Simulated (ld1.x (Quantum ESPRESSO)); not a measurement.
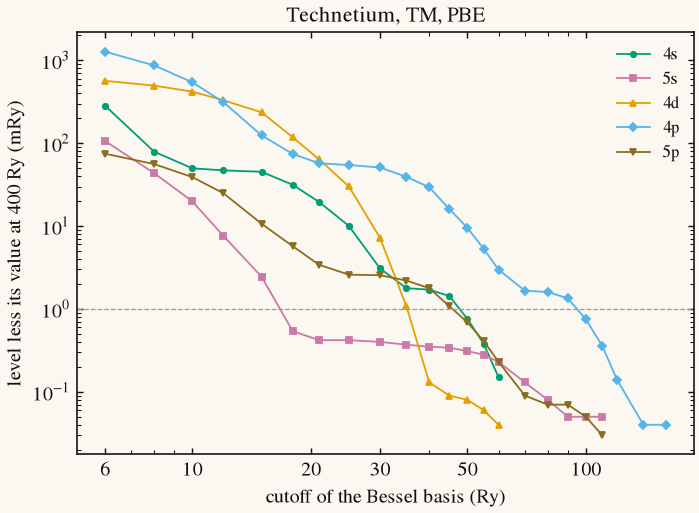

Figure 1. The pseudo-atom Hamiltonian at the reference potential is diagonalised in spherical Bessel functions (20 bohr box) up to the cutoff. Curves: distance of each valence level from its value at 400 Ry.

- Cutoffs from which each level stays within 1 mRy: 4s: 50 Ry; 5s: 18 Ry; 4d: 40 Ry; 4p: 100 Ry; 5p: 50 Ry.
- Hardest occupied shell: 4p: its level needs 100 Ry to come within 1 mRy, against 50 Ry for 5p.
- Cutoffs for 10 and 1 mRy in the occupation-weighted sum of levels: 80 Ry and 120 Ry, on the ladder of cutoffs that was run. The potential isn't sound: the pseudo-atom misses its own reference levels by up to 0.75 eV.

# Pseudopotential generation for Tc (part 1 of 2)

- system: technetium (Tc, Z = 43), core [Ar] 3d10, reference valence 4s2 4p6 4d5 5s1 5p1, valence charge 15.
- method: TM potential, PBE, scalar-relativistic, made with ld1.x (Quantum ESPRESSO) 7.5

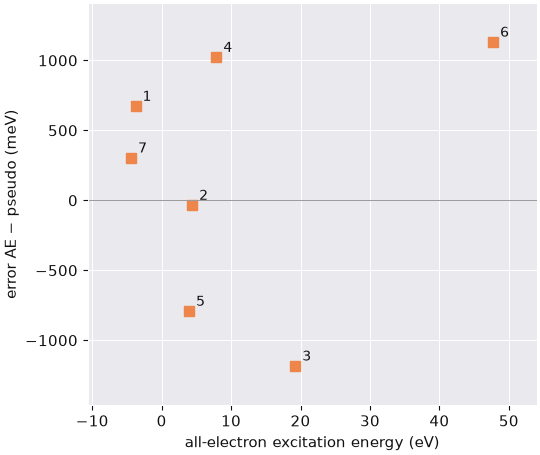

Figure 2. Errors, all-electron minus pseudo, of the energies of valence configurations relative to the unpolarised reference 4s2 4p6 4d5 5s1 5p1. Points: 1 = 4s2 4p6 4d5 5s2 5p0; 2 = 4s2 4p6 4d5 5s1 5p0; 3 = 4s2 4p6 4d5 5s0 5p0; 4 = 4s2 4p6 4d4 5s2 5p0; 5 = 4s2 4p6 4d5 5s0 5p2; 6 = 4s2 4p5 4d5 5s2 5p0; 7 = 4s2 4p6 4d5.5 5s1.5 5p0.

- Worst configuration: 4s2 4p6 4d5 5s0 5p0 (charge +2): the error is -1185 meV on an all-electron energy of +19.25 eV relative to the reference, or 6.2 %. Note that the pseudo-atom misses its own reference levels by up to 0.75 eV.
- Configurations within 10 meV and within 50 meV: 0 and 1 of 7.
- Errors in meV: 4s2 4p6 4d5 5s2 5p0: +671; 4s2 4p6 4d5 5s1 5p0: -36; 4s2 4p6 4d5 5s0 5p0: -1185; 4s2 4p6 4d4 5s2 5p0: +1021; 4s2 4p6 4d5 5s0 5p2: -794; 4s2 4p5 4d5 5s2 5p0: +1130; 4s2 4p6 4d5.5 5s1.5 5p0: +302.

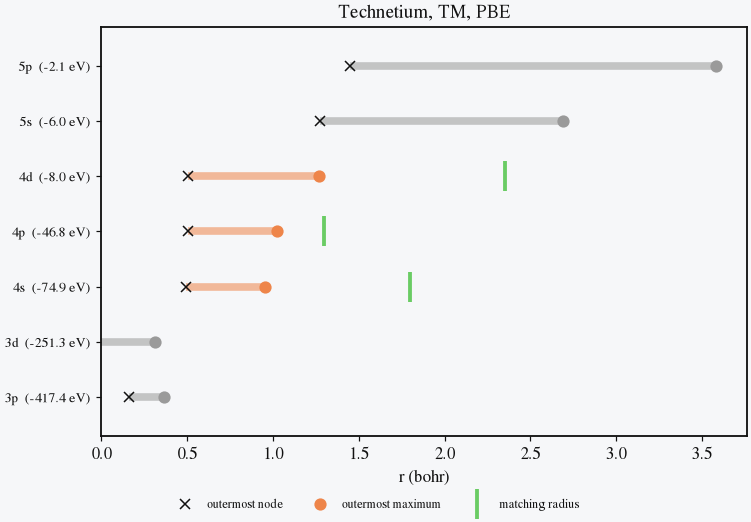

Figure 3. Outer shells of the all-electron reference atom: each bar runs from the outermost node (or the nucleus) to the outermost maximum of u(r); the tick is the radius chosen for the pseudo-wave. Shells without a tick have no pseudo-wave of their own. Levels, nodes and maxima are from ld1.x, scalar-relativistic.

- Radii against the shells: 4s: 1.80 bohr, outside the maximum; 4p: 1.30 bohr, outside the maximum; 4d: 2.35 bohr, outside the maximum.

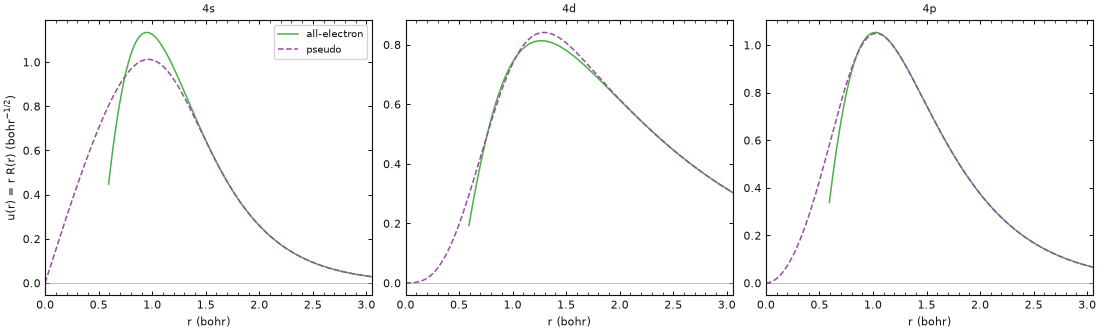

Figure 4. Pseudo-waves (dashed) against the all-electron radial functions (solid). The innermost oscillations of some all-electron curves aren't drawn. Reference configuration 4s2 4p6 4d5 5s1 5p1.

- Matching radii: 4s at 1.80 bohr; 4d at 2.35 bohr; 4p at 1.30 bohr. The curves merge smoothly, so the plot gives these only roughly.
- Nodes of the pseudo-waves: 4s has no node; 4d has no node; 4p has no node.

These pictures come from the run below.

**Input file**
```
 &input
   title='Tc', zed=43., rel=1, dft='PBE', iswitch=3,
   config='[Kr] 4d5 5s1 5p1',
   nld=3, rlderiv=2.55, eminld=-8.0, emaxld=5.0, deld=0.04
 /
 &inputp
   pseudotype=2, tm=.true., lloc=1,
   nlcc=.false.,
   file_pseudopw='Tc.UPF', file_wfcaegen='ae.wfc', file_wfcncgen='nc.wfc', file_beta='beta', file_chi='chi'
 /
3
4S  1  0   2.00   0.00  1.80  1.80  0.0
4D  3  2   5.00   0.00  2.35  2.35  0.0
4P  2  1   6.00   0.00  1.30  1.30  0.0
 &test
   configts(1)='4s2 4p6 4d5 5s1 5p1'
 /
```

**Input of the test run**
```
 &input
   title='Tc', zed=43., rel=1, dft='PBE', iswitch=2,
   config='[Kr] 4d5 5s1 5p1'
 /
 &test
   file_pseudo='Tc.UPF', nconf=8,
   configts(1)='4s2 4p6 4d5 5s1 5p1',
   configts(2)='4s2 4p6 4d5 5s2 5p0',
   configts(3)='4s2 4p6 4d5 5s1 5p0',
   configts(4)='4s2 4p6 4d5 5s0 5p0',
   configts(5)='4s2 4p6 4d4 5s2 5p0',
   configts(6)='4s2 4p6 4d5 5s0 5p2',
   configts(7)='4s2 4p5 4d5 5s2 5p0',
   configts(8)='4s2 4p6 4d5.5 5s1.5 5p0'
 /
```

Run as:
```bash
ld1.x < Tc.in > Tc.out
```

**Log**
```
     Program LD1 v.7.5
     --------------------------- All-electron run ----------------------------

     Tc
     scalar relativistic calculation

     atomic number is 43.00
     dft =PBE   lsd =0 sic =0 latt =0  beta=0.20 tr2=1.0E-14
     Exchange-correlation= PBE
                           (   1   4   3   4   0   0   0)
     mesh =1231 r(mesh) = 100.86670 a.u. xmin = -7.00 dx = 0.01250
     1 Ry =  13.60569312 eV, c = 137.03599908

     n l     nl                  e(Ry)          e(Ha)          e(eV)
     1 0     1S 1( 2.00)     -1533.9327      -766.9664    -20870.2182
     2 0     2S 1( 2.00)      -218.9393      -109.4697     -2978.8215
     2 1     2P 1( 6.00)      -195.9556       -97.9778     -2666.1121
     3 0     3S 1( 2.00)       -38.2256       -19.1128      -520.0856
     3 1     3P 1( 6.00)       -30.6806       -15.3403      -417.4303
     4 0     4S 1( 2.00)        -5.5014        -2.7507       -74.8510
     4 1     4P 1( 6.00)        -3.4411        -1.7205       -46.8181
     3 2     3D 1(10.00)       -18.4724        -9.2362      -251.3293
     4 2     4D 1( 5.00)        -0.5908        -0.2954        -8.0377
     5 0     5S 1( 1.00)        -0.4382        -0.2191        -5.9617
     5 1     5P 1( 1.00)        -0.1542        -0.0771        -2.0973

     final scf error:  2.1E-15 reached in  28 iterations

     Etot =   -8570.913814 Ry,   -4285.456907 Ha, -116613.223141 eV

     Ekin =    8850.184256 Ry,    4425.092128 Ha,  120412.891064 eV
     Encl =  -20651.560754 Ry,  -10325.780377 Ha, -280978.798136 eV
     Eh   =    3486.775633 Ry,    1743.387816 Ha,   47439.999246 eV
     Exc  =    -256.312948 Ry,    -128.156474 Ha,   -3487.315315 eV

     normalization and overlap integrals

     s(1S/1S) =  1.000000  <r> =   0.0343  <r2> =    0.0016  r(max) =   0.0224
     s(2S/2S) =  1.000000  <r> =   0.1496  <r2> =    0.0264  r(max) =   0.1257
     s(2P/2P) =  1.000000  <r> =   0.1304  <r2> =    0.0208  r(max) =   0.1004
     s(3S/3S) =  1.000000  <r> =   0.4154  <r2> =    0.1976  r(max) =   0.3730
     s(3P/3P) =  1.000000  <r> =   0.4163  <r2> =    0.2016  r(max) =   0.3638
     s(4S/4S) =  1.000000  <r> =   1.0576  <r2> =    1.2674  r(max) =   0.9525
     s(4P/4P) =  1.000000  <r> =   1.1719  <r2> =    1.5739  r(max) =   1.0266
     s(3D/3D) =  1.000000  <r> =   0.3990  <r2> =    0.1910  r(max) =   0.3131
     s(4D/4D) =  1.000000  <r> =   1.6975  <r2> =    3.5286  r(max) =   1.2697
     s(5S/5S) =  1.000000  <r> =   3.2260  <r2> =   11.9273  r(max) =   2.6880
     s(5P/5P) =  1.000000  <r> =   4.5199  <r2> =   23.9549  r(max) =   3.5834

     ------------------------ End of All-electron run ------------------------

     --------------------- Generating NC pseudopotential ---------------------

      Generating local pot.: lloc=1, matching radius rcloc =   1.3000

      Wfc   4S  rcut= 1.802  Using Troullier-Martins method

      Wfc   4D  rcut= 2.372  Using Troullier-Martins method

     ------------------- End of pseudopotential generation -------------------

     --------------------------- All-electron run ----------------------------

     Tc
     scalar relativistic calculation

     atomic number is 43.00
     dft =PBE   lsd =0 sic =0 latt =0  beta=0.20 tr2=1.0E-14
     Exchange-correlation= PBE
                           (   1   4   3   4   0   0   0)
     mesh =1231 r(mesh) = 100.86670 a.u. xmin = -7.00 dx = 0.01250
     1 Ry =  13.60569312 eV, c = 137.03599908

     n l     nl                  e(Ry)          e(Ha)          e(eV)
     1 0     1S 1( 2.00)     -1533.9327      -766.9664    -20870.2182
     2 0     2S 1( 2.00)      -218.9393      -109.4697     -2978.8215
     2 1     2P 1( 6.00)      -195.9556       -97.9778     -2666.1121
     3 0     3S 1( 2.00)       -38.2256       -19.1128      -520.0856
     3 1     3P 1( 6.00)       -30.6806       -15.3403      -417.4303
     4 0     4S 1( 2.00)        -5.5014        -2.7507       -74.8510
     4 1     4P 1( 6.00)        -3.4411        -1.7205       -46.8181
     3 2     3D 1(10.00)       -18.4724        -9.2362      -251.3293
     4 2     4D 1( 5.00)        -0.5908        -0.2954        -8.0377
     5 0     5S 1( 1.00)        -0.4382        -0.2191        -5.9617
     5 1     5P 1( 1.00)        -0.1542        -0.0771        -2.0973

     final scf error:  2.1E-15 reached in  28 iterations

     Etot =   -8570.913814 Ry,   -4285.456907 Ha, -116613.223141 eV

     Ekin =    8850.184256 Ry,    4425.092128 Ha,  120412.891064 eV
     Encl =  -20651.560754 Ry,  -10325.780377 Ha, -280978.798136 eV
     Eh   =    3486.775633 Ry,    1743.387816 Ha,   47439.999246 eV
     Exc  =    -256.312948 Ry,    -128.156474 Ha,   -3487.315315 eV

     normalization and overlap integrals

     s(1S/1S) =  1.000000  <r> =   0.0343  <r2> =    0.0016  r(max) =   0.0224
     s(2S/2S) =  1.000000  <r> =   0.1496  <r2> =    0.0264  r(max) =   0.1257
     s(2P/2P) =  1.000000  <r> =   0.1304  <r2> =    0.0208  r(max) =   0.1004
     s(3S/3S) =  1.000000  <r> =   0.4154  <r2> =    0.1976  r(max) =   0.3730
     s(3P/3P) =  1.000000  <r> =   0.4163  <r2> =    0.2016  r(max) =   0.3638
     s(4S/4S) =  1.000000  <r> =   1.0576  <r2> =    1.2674  r(max) =   0.9525
     s(4P/4P) =  1.000000  <r> =   1.1719  <r2> =    1.5739  r(max) =   1.0266
     s(3D/3D) =  1.000000  <r> =   0.3990  <r2> =    0.1910  r(max) =   0.3131
     s(4D/4D) =  1.000000  <r> =   1.6975  <r2> =    3.5286  r(max) =   1.2697
     s(5S/5S) =  1.000000  <r> =   3.2260  <r2> =   11.9273  r(max) =   2.6880
     s(5P/5P) =  1.000000  <r> =   4.5199  <r2> =   23.9549  r(max) =   3.5834

     ------------------------ End of All-electron run ------------------------

     Computing logarithmic derivative in   2.54103
     Computing logarithmic derivative in   2.54103
     Computing the partial wave expansion
     R is outside the sphere for l=    0 j= 0.00
       no projector for channel:   1
     R is outside the sphere for l=    2 j= 0.00

     ---------------------- Testing the pseudopotential ----------------------

     Tc
     scalar relativistic calculation

     atomic number is 43.00   valence charge is 15.00
     dft =PBE   lsd =0 sic =0 latt =0  beta=0.20 tr2=1.0E-14
     mesh =1231 r(mesh) = 100.86670 xmin = -7.00 dx = 0.01250

     n l     nl             e AE (Ry)        e PS (Ry)    De AE-PS (Ry)
     1 0     4S   1( 2.00)       -5.50145       -5.50144       -0.00000
     2 1     4P   1( 6.00)       -3.44107       -3.44111        0.00004
     3 2     4D   1( 5.00)       -0.59076       -0.59076        0.00000
     2 0     5S   1( 1.00)       -0.43818       -0.49365        0.05547  !
     3 1     5P   1( 1.00)       -0.15415       -0.15566        0.00150

     eps = 6.2E-15  iter = 16

     Etot =   -8570.913814 Ry,   -4285.456907 Ha, -116613.223141 eV
     Etotps =  -161.355734 Ry,     -80.677867 Ha,   -2195.356600 eV

     Ekin =      51.822075 Ry,      25.911037 Ha,     705.075248 eV
     Encl =    -327.789816 Ry,    -163.894908 Ha,   -4459.807652 eV
     Ehrt =     131.216750 Ry,      65.608375 Ha,    1785.294831 eV
     Ecxc =     -17.010181 Ry,      -8.505091 Ha,    -231.435309 eV
     Epseu=       0.405439 Ry,       0.202720 Ha,       5.516281 eV

     ---------------------- End of pseudopotential test ----------------------
```

**Output of the test run (extracts)**
```
     ---------------------- Testing the pseudopotential ----------------------

     Tc
     scalar relativistic calculation

     atomic number is 43.00   valence charge is 15.00
     dft =PBE   lsd =0 sic =0 latt =0  beta=0.20 tr2=1.0E-14
     mesh =1231 r(mesh) = 100.86670 xmin = -7.00 dx = 0.01250

     n l     nl             e AE (Ry)        e PS (Ry)    De AE-PS (Ry)
     1 0     4S   1( 2.00)       -5.50145       -5.50144       -0.00000
     2 1     4P   1( 6.00)       -3.44107       -3.44111        0.00004
     3 2     4D   1( 5.00)       -0.59076       -0.59076        0.00000
     2 0     5S   1( 1.00)       -0.43818       -0.49365        0.05547  !
     3 1     5P   1( 1.00)       -0.15415       -0.15566        0.00150

     eps = 6.5E-15  iter = 16

     Etot =   -8570.913814 Ry,   -4285.456907 Ha, -116613.223141 eV
     Etotps =  -161.355734 Ry,     -80.677867 Ha,   -2195.356601 eV

     Ekin =      51.822075 Ry,      25.911037 Ha,     705.075247 eV
     Encl =    -327.789816 Ry,    -163.894908 Ha,   -4459.807651 eV
     Ehrt =     131.216750 Ry,      65.608375 Ha,    1785.294831 eV
     Ecxc =     -17.010181 Ry,      -8.505091 Ha,    -231.435309 eV
     Epseu=       0.405439 Ry,       0.202720 Ha,       5.516281 eV

     ---------------------- End of pseudopotential test ----------------------

     ---------------------- Testing the pseudopotential ----------------------

     Tc
     scalar relativistic calculation

     atomic number is 43.00   valence charge is 15.00
     dft =PBE   lsd =0 sic =0 latt =0  beta=0.20 tr2=1.0E-14
     mesh =1231 r(mesh) = 100.86670 xmin = -7.00 dx = 0.01250

     n l     nl             e AE (Ry)        e PS (Ry)    De AE-PS (Ry)
     1 0     4S   1( 2.00)       -5.39325       -5.36110       -0.03215  !
     2 1     4P   1( 6.00)       -3.33261       -3.30380       -0.02882  !
     3 2     4D   1( 5.00)       -0.48964       -0.46793       -0.02172  !
     2 0     5S   1( 2.00)       -0.37064       -0.40887        0.03823  !
     3 1     5P   1( 0.00)       -0.10285       -0.09619       -0.00666  !

     eps = 5.5E-15  iter = 18

     Etot =   -8571.189731 Ry,   -4285.594865 Ha, -116616.977176 eV
     Etotps =  -161.680999 Ry,     -80.840499 Ha,   -2199.782052 eV
     dEtot_ae =      -0.275916 Ry
     dEtot_ps =      -0.325265 Ry,   Delta E=       0.049348 Ry

     Ekin =      51.497685 Ry,      25.748842 Ha,     700.661694 eV
     Encl =    -329.710180 Ry,    -164.855090 Ha,   -4485.935529 eV
     Ehrt =     133.136569 Ry,      66.568285 Ha,    1811.415305 eV
     Ecxc =     -17.132735 Ry,      -8.566368 Ha,    -233.102736 eV
     Epseu=       0.527663 Ry,       0.263831 Ha,       7.179215 eV

     ---------------------- End of pseudopotential test ----------------------

     ---------------------- Testing the pseudopotential ----------------------

     Tc
     scalar relativistic calculation

     atomic number is 43.00   valence charge is 15.00
     dft =PBE   lsd =0 sic =0 latt =0  beta=0.20 tr2=1.0E-14
     mesh =1231 r(mesh) = 100.86670 xmin = -7.00 dx = 0.01250

     n l     nl             e AE (Ry)        e PS (Ry)    De AE-PS (Ry)
     1 0     4S   1( 2.00)       -5.94928       -5.95222        0.00294
     2 1     4P   1( 6.00)       -3.88973       -3.89272        0.00299
     3 2     4D   1( 5.00)       -1.03602       -1.03929        0.00327
     2 0     5S   1( 1.00)       -0.83742       -0.90405        0.06663  !
     3 1     5P   1( 0.00)       -0.50476       -0.50821        0.00345

     eps = 4.0E-16  iter = 12

     Etot =   -8570.590496 Ry,   -4285.295248 Ha, -116608.824173 eV
     Etotps =  -161.029790 Ry,     -80.514895 Ha,   -2190.921909 eV
     dEtot_ae =       0.323318 Ry
     dEtot_ps =       0.325944 Ry,   Delta E=      -0.002626 Ry

     Ekin =      51.658560 Ry,      25.829280 Ha,     702.850512 eV
     Encl =    -321.035136 Ry,    -160.517568 Ha,   -4367.905539 eV
     Ehrt =     124.707186 Ry,      62.353593 Ha,    1696.727696 eV
     Ecxc =     -16.762864 Ry,      -8.381432 Ha,    -228.070383 eV
     Epseu=       0.402464 Ry,       0.201232 Ha,       5.475805 eV

     ---------------------- End of pseudopotential test ----------------------

     ---------------------- Testing the pseudopotential ----------------------

     Tc
     scalar relativistic calculation

     atomic number is 43.00   valence charge is 15.00
     dft =PBE   lsd =0 sic =0 latt =0  beta=0.20 tr2=1.0E-14
     mesh =1231 r(mesh) = 100.86670 xmin = -7.00 dx = 0.01250

     n l     nl             e AE (Ry)        e PS (Ry)    De AE-PS (Ry)
     1 0     4S   1( 2.00)       -6.58649       -6.63773        0.05124  !
     2 1     4P   1( 6.00)       -4.52668       -4.57293        0.04625  !
     3 2     4D   1( 5.00)       -1.65381       -1.69002        0.03621  !
     2 0     5S   1( 0.00)       -1.35329       -1.45711        0.10381  !
     3 1     5P   1( 0.00)       -0.96265       -0.98287        0.02022  !

     eps = 2.6E-15  iter = 12

     Etot =   -8569.498933 Ry,   -4284.749466 Ha, -116593.972699 eV
     Etotps =  -159.853760 Ry,     -79.926880 Ha,   -2174.921199 eV
     dEtot_ae =       1.414881 Ry
     dEtot_ps =       1.501974 Ry,   Delta E=      -0.087093 Ry

     Ekin =      51.672645 Ry,      25.836322 Ha,     703.042151 eV
     Encl =    -310.992925 Ry,    -155.496462 Ha,   -4231.274300 eV
     Ehrt =     115.602088 Ry,      57.801044 Ha,    1572.846531 eV
     Ecxc =     -16.356927 Ry,      -8.178464 Ha,    -222.547336 eV
     Epseu=       0.221360 Ry,       0.110680 Ha,       3.011755 eV

     ---------------------- End of pseudopotential test ----------------------

     ---------------------- Testing the pseudopotential ----------------------

     Tc
     scalar relativistic calculation

     atomic number is 43.00   valence charge is 15.00
     dft =PBE   lsd =0 sic =0 latt =0  beta=0.20 tr2=1.0E-14
     mesh =1231 r(mesh) = 100.86670 xmin = -7.00 dx = 0.01250

     n l     nl             e AE (Ry)        e PS (Ry)    De AE-PS (Ry)
     1 0     4S   1( 2.00)       -6.23345       -6.18152       -0.05193  !
     2 1     4P   1( 6.00)       -4.15855       -4.11467       -0.04388  !
     3 2     4D   1( 4.00)       -1.24654       -1.21550       -0.03104  !
     2 0     5S   1( 2.00)       -0.93011       -0.99217        0.06206  !
     3 1     5P   1( 0.00)       -0.56721       -0.55986       -0.00735  !

     eps = 9.1E-15  iter = 18

     Etot =   -8570.334039 Ry,   -4285.167019 Ha, -116605.334895 eV
     Etotps =  -160.850974 Ry,     -80.425487 Ha,   -2188.488986 eV
     dEtot_ae =       0.579775 Ry
     dEtot_ps =       0.504760 Ry,   Delta E=       0.075015 Ry

     Ekin =      49.790684 Ry,      24.895342 Ha,     677.436774 eV
     Encl =    -316.844233 Ry,    -158.422117 Ha,   -4310.885406 eV
     Ehrt =     121.877129 Ry,      60.938565 Ha,    1658.222821 eV
     Ecxc =     -16.374111 Ry,      -8.187056 Ha,    -222.781136 eV
     Epseu=       0.699557 Ry,       0.349779 Ha,       9.517961 eV

     ---------------------- End of pseudopotential test ----------------------
```

(Continued in part 2.) Outcome of the run: generated; the pseudo-atom misses its reference levels by up to 0.75 eV (5s, which has no pseudo-wave of its own).

The run behind this took 1.6 s on one thread (processor not recorded).
